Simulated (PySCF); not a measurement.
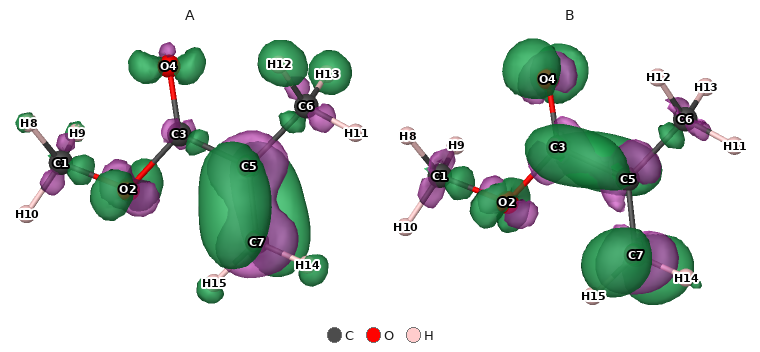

*C5H8O2, SMILES `COC(=O)C(C)=C`. The two Fukui functions at ±0.04 e/Å³ (green positive, purple negative).*

PySCF calculation, PBE0/6-31G*, gas phase; geometry: GFN2-xTB. No frequency check shows the geometry to be a minimum.

Coordinates in Å:

```
C1      -2.5301   -0.1608    0.0001
O2      -1.1938   -0.6378    0.0014
C3      -0.2382    0.3058    0.0002
O4      -0.4853    1.4872   -0.0012
C5       1.1382   -0.2592    0.0001
C6       2.2262    0.7667    0.0016
C7       1.3508   -1.5707   -0.0009
H8      -2.7170    0.4494    0.8855
H9      -2.7161    0.4474   -0.8889
H10     -3.1672   -1.0414    0.0007
H11      3.2049    0.2961   -0.0021
H12      2.1297    1.4071    0.8756
H13      2.1306    1.4052   -0.8760
H14      2.3490   -1.9758   -0.0004
H15      0.5373   -2.2742   -0.0022
```

Which panel is f⁻ (electron removed) and which f⁺ (electron added)?

Answer. A is f⁻, B is f⁺. f⁻ (Hirshfeld-condensed) is largest on C7 (0.21) and C5 (0.16); the vertical ionisation energy is 9.68 eV. f⁺ (Hirshfeld-condensed) is largest on C7 (0.19), O4 (0.15) and C3 (0.13); the vertical electron affinity is −1.25 eV (the stability of the anion's solution wasn't checked; negative, but this basis has no diffuse functions, so it doesn't show that the anion is unbound).

What chemical potential and hardness follow from the two energies?

Answer. μ = −(I + A)/2 = −4.21 eV and η = I − A = 10.93 eV.

The PySCF run behind this (15 atoms in its input) needed 7.8 min (wall time) on one thread of Intel Xeon Platinum 8259CL (Skylake/Cascade Lake). The host was shared with other jobs.
